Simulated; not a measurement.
# GaH4N: molecular dynamics

Purpose: to follow the molecule's vibrations and see whether its bonds hold. The start is relaxed first. Runs: 100 steps of 0.5 fs at constant energy, with velocities drawn for 1000 K; 100 steps of 0.25 fs under a Nosé-Hoover thermostat at 1500 K; 100 steps of 1 fs at constant energy, with velocities drawn for 500 K.

Program: an electronic-structure code. Level of theory: RKS B3LYP/def2-SVP. These are calculated values, not measurements.

### Step 1. The structure to begin with

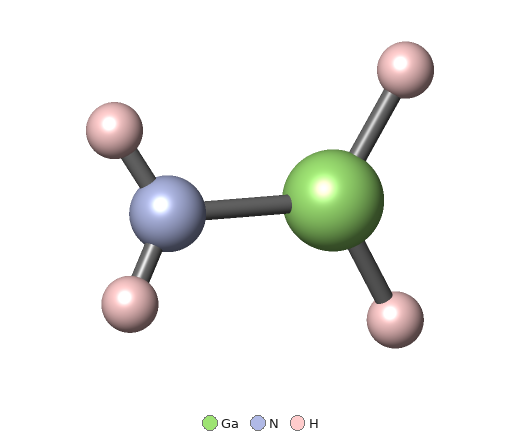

Start, viewed from a chosen angle; gallium green, nitrogen light blue, hydrogen pink.

As a file:

```xyz
6

Ga    0.0000    0.0000    0.0000
N     0.0000    0.0000    1.9300
H    -0.8770   -0.2713    2.4600
H     0.8770    0.2713    2.4600
H     1.3596    0.0000   -0.7850
H    -1.3596    0.0000   -0.7850
```

### Step 2. Preparing the start

input.yaml reads:

```yaml
crystal:
  periodic: [false, false, false]
  atoms:
    - { symbol: Ga, position_ang: [0.0, 0.0, 0.0] }
    - { symbol: "N", position_ang: [0.0, 0.0, 1.93] }
    - { symbol: H, position_ang: [-0.877, -0.2713, 2.46] }
    - { symbol: H, position_ang: [0.877, 0.2713, 2.46] }
    - { symbol: H, position_ang: [1.3596, 0.0, -0.785] }
    - { symbol: H, position_ang: [-1.3596, 0.0, -0.785] }
basis:
  gaussian: { orbitals: def2-SVP }
hamiltonian:
  xc: b3lyp
relax:
  f_tol: 0.02
  max_steps: 40
```

The run is started by

```sh
> dft run input.yaml --threads 1 --pin off --max-ram 2048MiB --backend cpu --events-out ev --progress --plain --runs-dir out
```

Standard output, shortened:

```text
Warning: RAYON_NUM_THREADS=1 ignored (pool sized by the plan → 1); use --threads N
[...]
Functional definition: B3LYP
[...]
721 factors; integrals over basis functions are off by at most 2.7e-4 eV
[...]
mean field -53926.56401092 eV, -1981.7646746634 hartree, gradient 1.8e-5 eV, S^2 0.000000; 0 other end points of the search recorded, 0 dependent functions left out
[...]
reference -53926.56424028 eV, -1981.7646830920 hartree; 21, 21 occupied and 45, 45 virtual orbitals, 721 factors
relax step   1: F+E_penalty+E_count = -53926.56401092 eV  Δ(F+E_penalty+E_count) = +0.000e0 eV  max|allowed force component| = 1.768e0 eV/Å  Δτ_max = 0.0000 Å  (27 SCF iters, accepted)
[...]
relax step   5: F+E_penalty+E_count = -53926.88202763 eV  Δ(F+E_penalty+E_count) = -1.187e-3 eV  max|allowed force component| = 8.976e-2 eV/Å  Δτ_max = 0.0131 Å  (26 SCF iters, accepted)
[...]
relax step   6: F+E_penalty+E_count = -53926.88278574 eV  Δ(F+E_penalty+E_count) = -7.581e-4 eV  max|allowed force component| = 4.025e-3 eV/Å  Δτ_max = 0.0062 Å  (23 SCF iters, accepted)
721 factors; integrals over basis functions are off by at most 4.2e-4 eV
[...]
mean field -53926.88278574 eV, -1981.7763894221 hartree, gradient 1.6e-5 eV, S^2 0.000000; 1 other end points of the search recorded, 0 dependent functions left out
[...]
reference -53926.88301186 eV, -1981.7763977319 hartree; 21, 21 occupied and 45, 45 virtual orbitals, 721 factors
Total energy: -53926.88301186 eV, -1981.7763977319 hartree
Atom 0 at     0.000000    -0.000000     0.012831 Å, force    -0.000000    -0.000000     0.004025 eV/Å
Atom 1 at     0.000000    -0.000000     1.833147 Å, force     0.000000     0.000000    -0.001608 eV/Å
Atom 2 at    -0.835110    -0.074071     2.405368 Å, force     0.003687     0.000333     0.000073 eV/Å
Atom 3 at     0.835110     0.074071     2.405368 Å, force    -0.003687    -0.000333     0.000073 eV/Å
Atom 4 at     1.394262     0.123644    -0.688357 Å, force     0.001616     0.000147    -0.001281 eV/Å
Atom 5 at    -1.394262    -0.123644    -0.688357 Å, force    -0.001616    -0.000147    -0.001281 eV/Å
Dipole moment:    -0.000000    -0.000000     0.268595 e Å
```

Run time: 14 s. Hardware: 1 thread of AMD EPYC 7R43 (Zen 3), shared host; peak memory 0.14 GiB.

The steps of the relaxation:

```tsv
step	energy from step 1 (eV)	largest force component (eV/Å)
1	0.0000	1.7680
2	-0.2583	1.1136
3	-0.2955	0.7474
4	-0.3168	0.2045
5	-0.3180	0.0898
6	-0.3188	0.0040
```

Step 1 is the start.

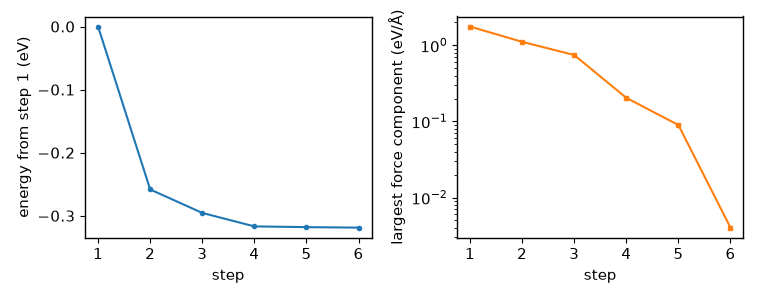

How energy and force went from step to step.

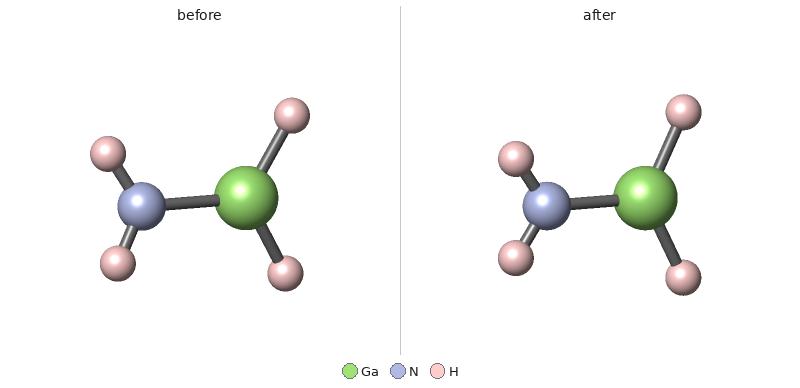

The structure before (left) and after (right), drawn at the same scale.

After: Bond lengths: Ga1–N2 1.820 Å, N2–H3 1.015 Å, N2–H4 1.015 Å, Ga1–H5 1.566 Å, Ga1–H6 1.566 Å. Angles: Ga1–N2–H3 124.3°, Ga1–N2–H4 124.3°, H3–N2–H4 111.4°, N2–Ga1–H5 116.6°, N2–Ga1–H6 116.6°, H5–Ga1–H6 126.8°.

### Step 3. Run 1

100 steps of 0.5 fs at constant energy, with velocities drawn for 1000 K, from the relaxed start.

input.yaml reads:

```yaml
crystal:
  periodic: [false, false, false]
  atoms:
    - { symbol: Ga, position_ang: [0.0, 0.0, 0.012831] }
    - { symbol: "N", position_ang: [0.0, 0.0, 1.833147] }
    - { symbol: H, position_ang: [-0.83511, -0.074071, 2.405368] }
    - { symbol: H, position_ang: [0.83511, 0.074071, 2.405368] }
    - { symbol: H, position_ang: [1.394262, 0.123644, -0.688357] }
    - { symbol: H, position_ang: [-1.394262, -0.123644, -0.688357] }
basis:
  gaussian: { orbitals: def2-SVP }
hamiltonian:
  xc: b3lyp
md:
  timestep: 0.5
  n_steps: 100
  ensemble: nve
  temperature: 1000.0
  initial_velocities: maxwell_boltzmann
  seed: 848509
```

The run is started by

```sh
> dft run input.yaml --threads 1 --pin off --max-ram 2048MiB --backend cpu --events-out ev --progress --plain --runs-dir out
```

Standard output, shortened:

```text
Warning: RAYON_NUM_THREADS=1 ignored (pool sized by the plan → 1); use --threads N
[...]
[... 1 set-up line as earlier in the session ...]
[...]
720 factors; integrals over basis functions are off by at most 3.3e-4 eV
[...]
mean field -53926.88278700 eV, -1981.7763894684 hartree, gradient 7.7e-6 eV, S^2 0.000000; 0 other end points of the search recorded, 0 dependent functions left out
[...]
reference -53926.88301313 eV, -1981.7763977784 hartree; 21, 21 occupied and 45, 45 virtual orbitals, 720 factors
md step     0: t =     0.00 fs  T =  1000.0 K  F+E_penalty+E_count = -53926.88278700 eV  E_kin = 0.517040 eV  conserved = -53926.36574701 eV  (27 SCF iters)
[...]
md step    12: t =     6.00 fs  T =   540.3 K  F+E_penalty+E_count = -53926.64439893 eV  E_kin = 0.279370 eV  conserved = -53926.36502920 eV  (25 SCF iters)
[...]
md step    24: t =    12.00 fs  T =    90.5 K  F+E_penalty+E_count = -53926.41132085 eV  E_kin = 0.046809 eV  conserved = -53926.36451141 eV  (23 SCF iters)
[...]
md step    36: t =    18.00 fs  T =   441.2 K  F+E_penalty+E_count = -53926.59359103 eV  E_kin = 0.228108 eV  conserved = -53926.36548259 eV  (25 SCF iters)
[...]
md step    48: t =    24.00 fs  T =   752.1 K  F+E_penalty+E_count = -53926.75425903 eV  E_kin = 0.388875 eV  conserved = -53926.36538449 eV  (26 SCF iters)
md step    49: t =    24.50 fs  T =   772.3 K  F+E_penalty+E_count = -53926.76465714 eV  E_kin = 0.399333 eV  conserved = -53926.36532454 eV  (25 SCF iters)
md step    50: t =    25.00 fs  T =   782.7 K  F+E_penalty+E_count = -53926.76993589 eV  E_kin = 0.404684 eV  conserved = -53926.36525200 eV  (26 SCF iters)
```

### Step 4. The log goes on: dynamics from the start

The log, continued, shortened:

```text
md step    51: t =    25.50 fs  T =   785.0 K  F+E_penalty+E_count = -53926.77109187 eV  E_kin = 0.405896 eV  conserved = -53926.36519590 eV  (26 SCF iters)
[...]
md step    63: t =    31.50 fs  T =   590.6 K  F+E_penalty+E_count = -53926.67024960 eV  E_kin = 0.305350 eV  conserved = -53926.36490008 eV  (25 SCF iters)
[...]
md step    75: t =    37.50 fs  T =   277.4 K  F+E_penalty+E_count = -53926.50799388 eV  E_kin = 0.143421 eV  conserved = -53926.36457296 eV  (25 SCF iters)
[...]
md step    87: t =    43.50 fs  T =   450.2 K  F+E_penalty+E_count = -53926.59783325 eV  E_kin = 0.232777 eV  conserved = -53926.36505643 eV  (25 SCF iters)
[...]
md step    99: t =    49.50 fs  T =   546.0 K  F+E_penalty+E_count = -53926.64720457 eV  E_kin = 0.282300 eV  conserved = -53926.36490440 eV  (26 SCF iters)
[...]
md step   100: t =    50.00 fs  T =   594.0 K  F+E_penalty+E_count = -53926.67223005 eV  E_kin = 0.307113 eV  conserved = -53926.36511739 eV  (26 SCF iters)
Total energy: -53926.67245279 eV, -1981.7686598286 hartree
Atom 0 at    -0.000387    -0.008516     0.010996 Å, force     0.825237     0.753725     0.313860 eV/Å
Atom 1 at    -0.017542    -0.006997     1.839544 Å, force     0.484818     0.027496    -0.725528 eV/Å
Atom 2 at    -0.738797    -0.058355     2.542563 Å, force    -0.172313    -0.009860     0.065636 eV/Å
Atom 3 at     0.878959     0.299099     2.189615 Å, force     0.132936    -0.110468     0.650046 eV/Å
Atom 4 at     1.476726     0.330263    -0.579449 Å, force    -0.659421    -0.371248     0.215111 eV/Å
Atom 5 at    -1.346353     0.115280    -0.680700 Å, force    -0.611258    -0.289646    -0.519126 eV/Å
Dipole moment:    -0.015514    -0.033169     0.219932 e Å
```

It took 3.4 min on 1 thread of AMD EPYC 7R43 (Zen 3), shared host; peak memory 0.14 GiB.

### Step 5. Frames and traces

The trajectory, every 8 steps (energies from step 0):

```tsv
time (fs)	T (K)	potential energy change (meV/atom)	total energy change (meV/atom)
0.0	1000	0.0	0.00
4.0	615	33.4	0.18
8.0	468	45.9	0.08
12.0	91	78.6	0.21
16.0	286	61.6	0.12
20.0	438	48.6	0.19
24.0	752	21.4	0.06
28.0	708	25.3	0.11
32.0	593	35.2	0.12
36.0	416	50.5	0.11
40.0	312	59.5	0.15
44.0	444	48.1	0.13
48.0	432	49.1	0.20
50.0	594	35.1	0.11
```

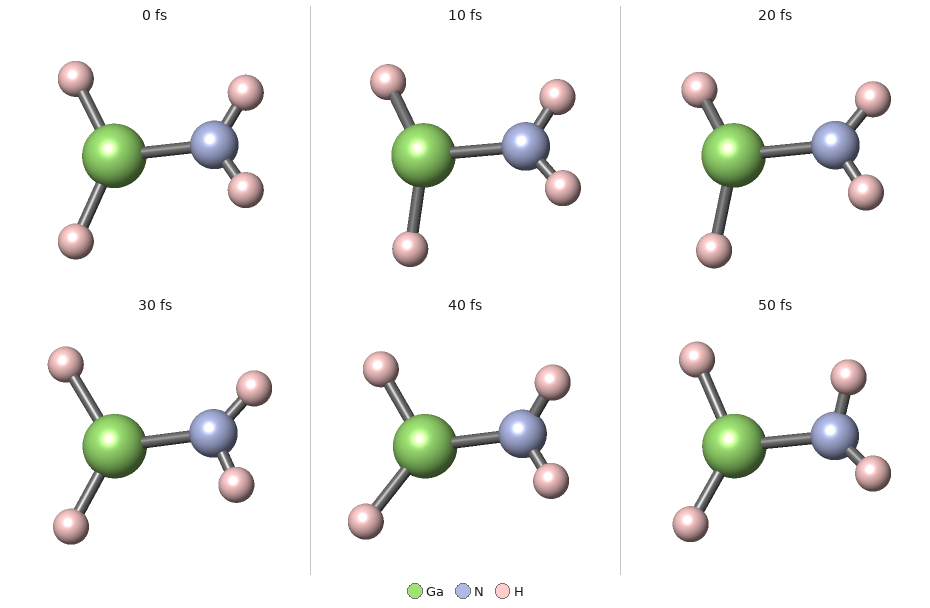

Six frames of the run, seen from a chosen angle. Sticks join atoms within a bonding distance in each frame.

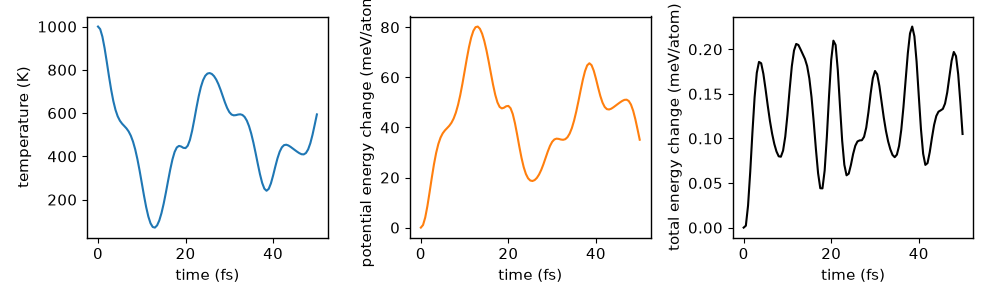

Traces against time; each panel has its own scale.

### Step 6. Frames from the trajectory

Positions (Å) and forces (eV/Å):

```xyz
6
time_fs=6.0 T=540 dE=0.2384
Ga    0.007    0.009    0.006   -2.196   -0.999    0.941
N    -0.024    0.005    1.855    0.251   -0.088   -0.073
H    -0.821   -0.115    2.498    0.487    0.109   -0.586
H     0.868   -0.098    2.340   -0.269    0.187    0.147
H     1.335   -0.082   -0.694    0.804    0.226   -0.443
H    -1.510   -0.399   -0.519    0.924    0.565    0.015
6
time_fs=12.5 T=74 dE=0.4803
Ga    0.005    0.013    0.003    1.114   -1.097    0.778
N    -0.034    0.011    1.867    1.365    0.015   -0.910
H    -0.796   -0.140    2.502   -0.630   -0.010    0.040
H     0.841   -0.214    2.333    0.048    0.317    0.222
H     1.461   -0.201   -0.800   -1.097    0.540    0.664
H    -1.375   -0.510   -0.363   -0.799    0.235   -0.795
6
time_fs=19.0 T=445 dE=0.2873
Ga    0.006    0.011    0.004   -1.746   -1.087    1.480
N    -0.017    0.015    1.862    0.571   -0.014   -0.719
H    -0.851   -0.142    2.409   -0.260   -0.005    0.037
H     0.813   -0.207    2.407    0.015    0.279    0.066
H     1.291   -0.124   -0.723    1.208    0.268   -0.657
H    -1.434   -0.488   -0.471    0.211    0.559   -0.208
6
time_fs=25.0 T=783 dE=0.1129
Ga    0.001    0.004    0.012   -0.210   -0.526   -0.340
N     0.009    0.016    1.844   -0.896   -0.179   -0.036
H    -0.915   -0.131    2.283    0.832    0.105   -0.034
H     0.781   -0.101    2.497   -0.143    0.135   -0.159
H     1.383    0.060   -0.783   -0.345    0.110    0.205
H    -1.465   -0.300   -0.659    0.761    0.354    0.364
6
time_fs=31.0 T=590 dE=0.2132
Ga   -0.005   -0.006    0.019    2.205    0.670   -0.917
N     0.025    0.016    1.819   -0.328   -0.093    0.075
H    -0.887   -0.111    2.221   -0.437   -0.051    0.530
H     0.730    0.050    2.543    0.287   -0.008   -0.194
H     1.431    0.269   -0.812   -0.944   -0.336    0.670
H    -1.306    0.001   -0.760   -0.783   -0.181   -0.163
6
time_fs=37.5 T=277 dE=0.3748
Ga   -0.002   -0.013    0.022   -1.165    0.934   -0.833
N     0.025    0.011    1.802   -0.487   -0.118    1.060
H    -0.859   -0.089    2.280   -0.276   -0.057    0.300
H     0.747    0.207    2.490    0.207   -0.166   -0.380
H     1.246    0.394   -0.659    1.583    0.013   -0.725
H    -1.321    0.259   -0.867    0.138   -0.607    0.577
6
time_fs=44.0 T=444 dE=0.2884
Ga   -0.002   -0.015    0.019    0.621    1.511   -1.165
N     0.004    0.002    1.815   -0.449   -0.051    0.918
H    -0.833   -0.075    2.414    0.722    0.064   -0.329
H     0.842    0.302    2.316   -0.300   -0.302    0.053
H     1.432    0.457   -0.653   -0.672   -0.635    0.360
H    -1.332    0.289   -0.795    0.078   -0.587    0.163
6
time_fs=50.0 T=594 dE=0.2106
Ga    0.000   -0.009    0.011    0.825    0.754    0.314
N    -0.018   -0.007    1.839    0.485    0.028   -0.726
H    -0.739   -0.058    2.543   -0.172   -0.010    0.066
H     0.879    0.299    2.190    0.133   -0.111    0.650
H     1.477    0.330   -0.579   -0.659   -0.371    0.215
H    -1.346    0.115   -0.681   -0.611   -0.290   -0.519
```

Reading of run 1. The temperature starts at 1000 K and averages 503 K in the second half, where it ranges from 241 to 785 K; a mean near half the start is what vibrations about a minimum give, since they share energy equally between motion and strain. The total energy strays from its start by at most 0.23 meV/atom, 0.5 % of the mean kinetic energy, so a step of 0.5 fs is short enough over this time. The bonding pattern survives the run.

### Step 7. Run 2

100 steps of 0.25 fs under a Nosé-Hoover thermostat at 1500 K, starting from the last frame of an earlier run, with new velocities.

input.yaml reads:

```yaml
crystal:
  periodic: [false, false, false]
  atoms:
    - { symbol: Ga, position_ang: [-0.000387, -0.008516, 0.010996] }
    - { symbol: "N", position_ang: [-0.017542, -0.006997, 1.839544] }
    - { symbol: H, position_ang: [-0.738797, -0.058355, 2.542563] }
    - { symbol: H, position_ang: [0.878959, 0.299099, 2.189615] }
    - { symbol: H, position_ang: [1.476726, 0.330263, -0.579449] }
    - { symbol: H, position_ang: [-1.346353, 0.11528, -0.6807] }
basis:
  gaussian: { orbitals: def2-SVP }
hamiltonian:
  xc: b3lyp
md:
  timestep: 0.25
  n_steps: 100
  ensemble: nvt_nose_hoover
  temperature: 1500.0
  initial_velocities: maxwell_boltzmann
  seed: 92963
```

The run is started by

```sh
> dft run input.yaml --threads 1 --pin off --max-ram 2048MiB --backend cpu --events-out ev --progress --plain --runs-dir out
```

Standard output, shortened:

```text
Warning: RAYON_NUM_THREADS=1 ignored (pool sized by the plan → 1); use --threads N
[...]
[... 1 set-up line as earlier in the session ...]
[...]
718 factors; integrals over basis functions are off by at most 3.1e-4 eV
[...]
mean field -53926.67222945 eV, -1981.7686516210 hartree, gradient 3.3e-5 eV, S^2 0.000000; 0 other end points of the search recorded, 0 dependent functions left out
[...]
reference -53926.67245196 eV, -1981.7686597981 hartree; 21, 21 occupied and 45, 45 virtual orbitals, 718 factors
md step     0: t =     0.00 fs  T =  1500.0 K  F+E_penalty+E_count = -53926.67222945 eV  E_kin = 0.775560 eV  conserved = -53925.89666946 eV  (25 SCF iters)
[...]
md step    12: t =     3.00 fs  T =  1180.9 K  F+E_penalty+E_count = -53926.50649146 eV  E_kin = 0.610547 eV  conserved = -53925.89601856 eV  (25 SCF iters)
[...]
md step    24: t =     6.00 fs  T =   810.7 K  F+E_penalty+E_count = -53926.31415909 eV  E_kin = 0.419177 eV  conserved = -53925.89535263 eV  (24 SCF iters)
[...]
md step    36: t =     9.00 fs  T =  1084.6 K  F+E_penalty+E_count = -53926.45651008 eV  E_kin = 0.560802 eV  conserved = -53925.89664441 eV  (25 SCF iters)
[...]
md step    48: t =    12.00 fs  T =   630.7 K  F+E_penalty+E_count = -53926.21991994 eV  E_kin = 0.326088 eV  conserved = -53925.89550189 eV  (25 SCF iters)
md step    49: t =    12.25 fs  T =   708.2 K  F+E_penalty+E_count = -53926.26031786 eV  E_kin = 0.366177 eV  conserved = -53925.89588314 eV  (26 SCF iters)
md step    50: t =    12.50 fs  T =   787.6 K  F+E_penalty+E_count = -53926.30158501 eV  E_kin = 0.407204 eV  conserved = -53925.89620637 eV  (24 SCF iters)
```

### Step 8. More of the same log: dynamics from the last frame of an earlier run

Output, continued, shortened:

```text
md step    51: t =    12.75 fs  T =   858.5 K  F+E_penalty+E_count = -53926.33839612 eV  E_kin = 0.443887 eV  conserved = -53925.89642845 eV  (24 SCF iters)
[...]
md step    63: t =    15.75 fs  T =   754.4 K  F+E_penalty+E_count = -53926.28209108 eV  E_kin = 0.390059 eV  conserved = -53925.89531801 eV  (26 SCF iters)
[...]
md step    75: t =    18.75 fs  T =  1252.5 K  F+E_penalty+E_count = -53926.53887107 eV  E_kin = 0.647583 eV  conserved = -53925.89658043 eV  (25 SCF iters)
[...]
md step    87: t =    21.75 fs  T =  1318.2 K  F+E_penalty+E_count = -53926.57001040 eV  E_kin = 0.681548 eV  conserved = -53925.89624484 eV  (25 SCF iters)
[...]
md step    99: t =    24.75 fs  T =  1034.9 K  F+E_penalty+E_count = -53926.41957058 eV  E_kin = 0.535069 eV  conserved = -53925.89545038 eV  (25 SCF iters)
[...]
md step   100: t =    25.00 fs  T =   984.8 K  F+E_penalty+E_count = -53926.39339647 eV  E_kin = 0.509169 eV  conserved = -53925.89538532 eV  (26 SCF iters)
Total energy: -53926.39362363 eV, -1981.7584130459 hartree
Atom 0 at     0.008470     0.006290     0.002789 Å, force    -0.833551    -0.770557     0.645453 eV/Å
Atom 1 at    -0.008124     0.007799     1.868552 Å, force     0.339055    -0.558817     3.171530 eV/Å
Atom 2 at    -0.931180    -0.042459     2.411808 Å, force     1.426812     0.107500    -1.457284 eV/Å
Atom 3 at     0.725605    -0.138316     2.694675 Å, force    -1.550997     0.602665    -2.814318 eV/Å
Atom 4 at     1.237916    -0.031588    -0.979109 Å, force     0.031080     0.201485     0.351381 eV/Å
Atom 5 at    -1.505336    -0.331090    -0.490753 Å, force     0.587602     0.417723     0.103238 eV/Å
Dipole moment:     0.070262     0.030603     0.259696 e Å
```

It took 2.7 min on 1 thread of AMD EPYC 7R43 (Zen 3), shared host; peak memory 0.14 GiB.

### Step 9. What the atoms did

The trajectory, every 6 steps (energies from step 0):

```tsv
time (fs)	T (K)	potential energy change (meV/atom)	conserved energy change (meV/atom)
0.0	1500	0.0	0.00
1.5	1119	33.0	0.25
3.0	1181	27.6	0.11
4.5	1186	27.1	0.07
6.0	811	59.7	0.22
7.5	833	57.7	0.19
9.0	1085	36.0	0.00
10.5	698	69.6	0.18
12.0	631	75.4	0.19
13.5	964	46.6	0.03
15.0	801	60.9	0.19
16.5	830	58.6	0.22
18.0	1196	27.1	0.06
19.5	1133	32.7	0.12
21.0	1086	37.1	0.23
22.5	1466	4.4	0.01
24.0	1232	25.0	0.14
25.0	985	46.5	0.21
```

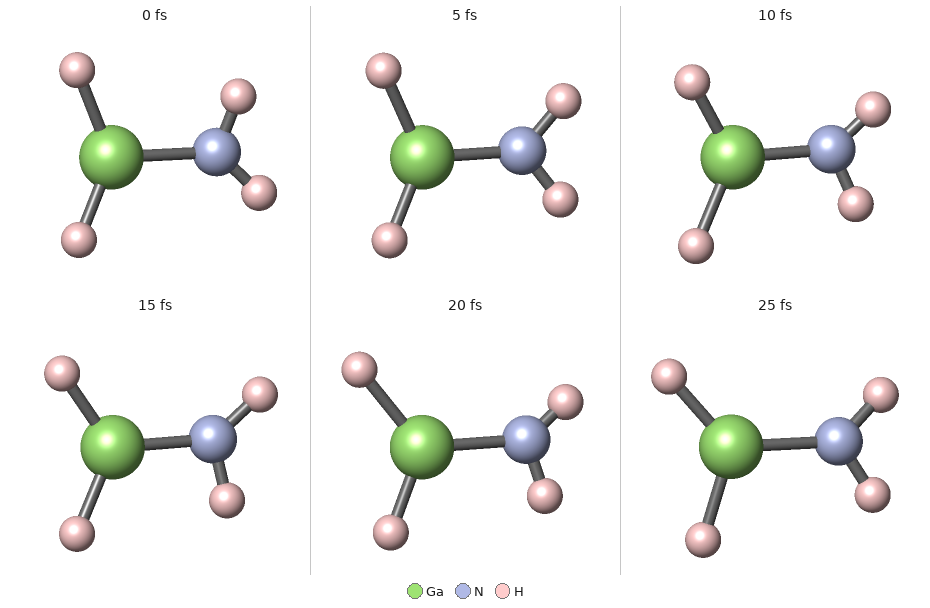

Six frames of the run, seen from a chosen angle. Sticks join atoms within a bonding distance in each frame.

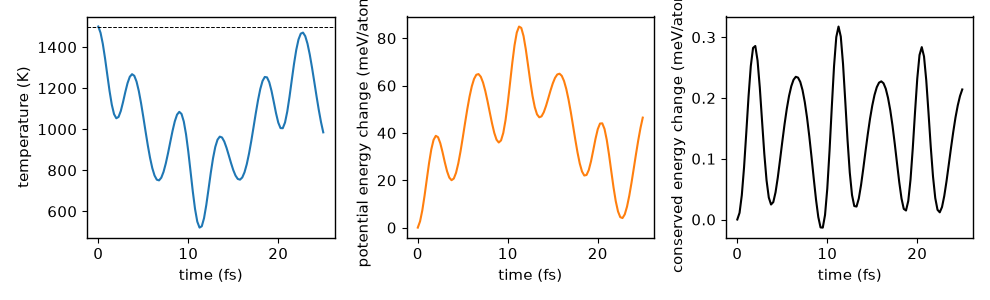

Time series of the run, each on its own scale. The dashed line is the set temperature.

[end of part 1 of 2]
